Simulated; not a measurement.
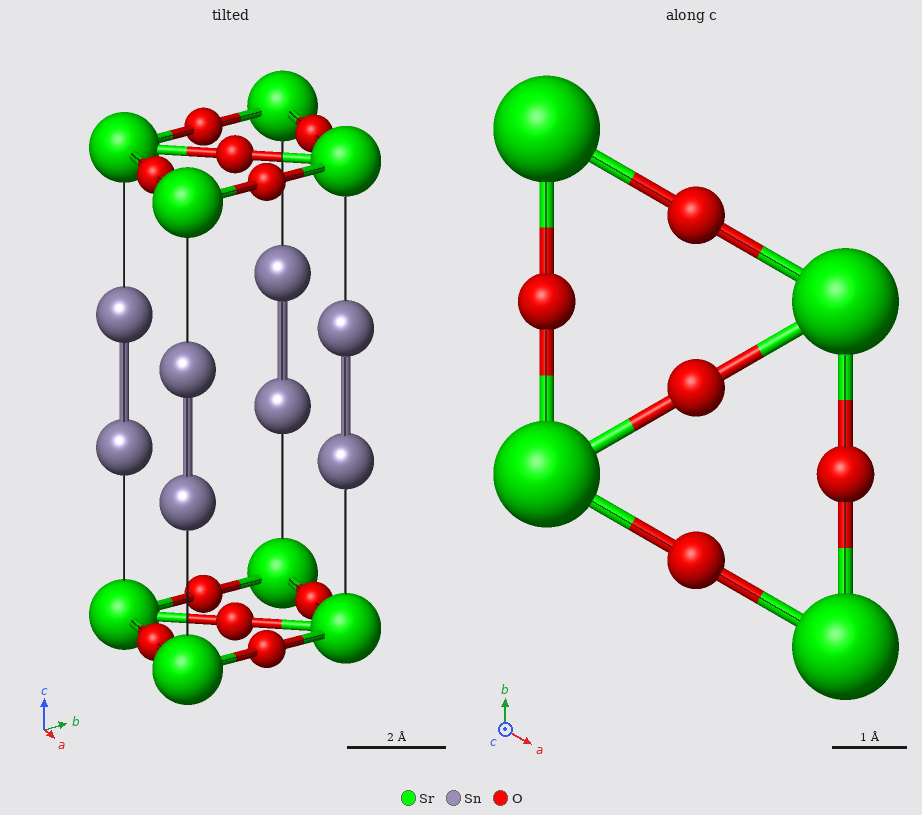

Drawn in the ball-and-stick manner and seen slightly off an axis and along the c axis. The frame is the conventional unit cell; atoms at its boundary are shown with their periodic copies. Cell: a = 4.69 Å, b = 4.69 Å, c = 9.93 Å, α = 90.00°, β = 90.00°, γ = 120.00°.

The cell started as a random cell made by a generator, so it need not be a real form of the compound. Earlier steps of the study may have refined or changed the cell and positions. The program was used for an electronic-structure calculation on it.

Q: Explain the picture.

A: It has the composition SrSn$_{2}$O$_{3}$. It belongs to space group P6/mmm (No. 191) and has a primitive hexagonal lattice. Content of the cell: 1 Sr, 2 Sn, 3 O (Z = 1). The neighbours of Sr are six O at about 2.3 Å. Sn is coordinated by one Sn at about 2.8 Å. The coordination shell of O holds two Sr in a linear arrangement at about 2.3 Å.

Calculation details: DFT PBE, scalar-relativistic, plane waves, PAW; plane-wave cutoff 420 eV, k-points on a 12×12×4 grid, Gaussian smearing of 0.1 eV, no spin polarisation.

Q: Is the electronic structure metallic or gapped?

A: A metal: bands cross the Fermi level.

Q: What does a Bader analysis give?

A: Sr +1.53 e; Sn +0.11 e; O -0.58 e.

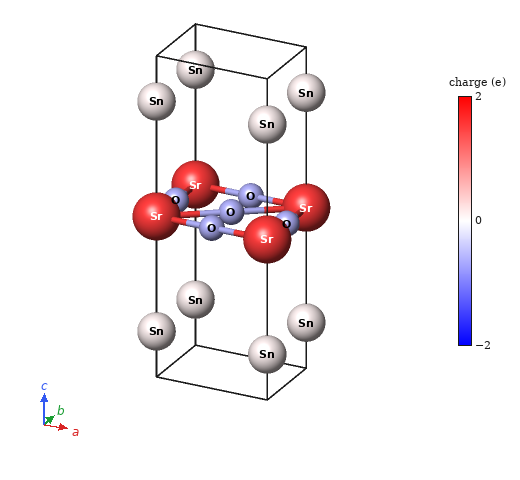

The atoms coloured by those charges. The run's cell of 6 atoms is drawn, so axes and origin can differ from the first picture.

Q: Has the structure come to rest?

A: Yes. All forces vanish to within 0.01 eV/Å. The pressure is 0.0 GPa, close to zero.

Timing: the PBE single point behind this (6 atoms in its input) needed 2.6 min on one thread of AMD EPYC (Zen 3), with a peak memory of 0.89 GiB. The command was `dft run input.yaml --threads 1 --pin off --max-ram 2560MiB --backend cpu --events-out ev --progress --plain --runs-dir out`. The host was shared, so the time is rough. The program was a development build.
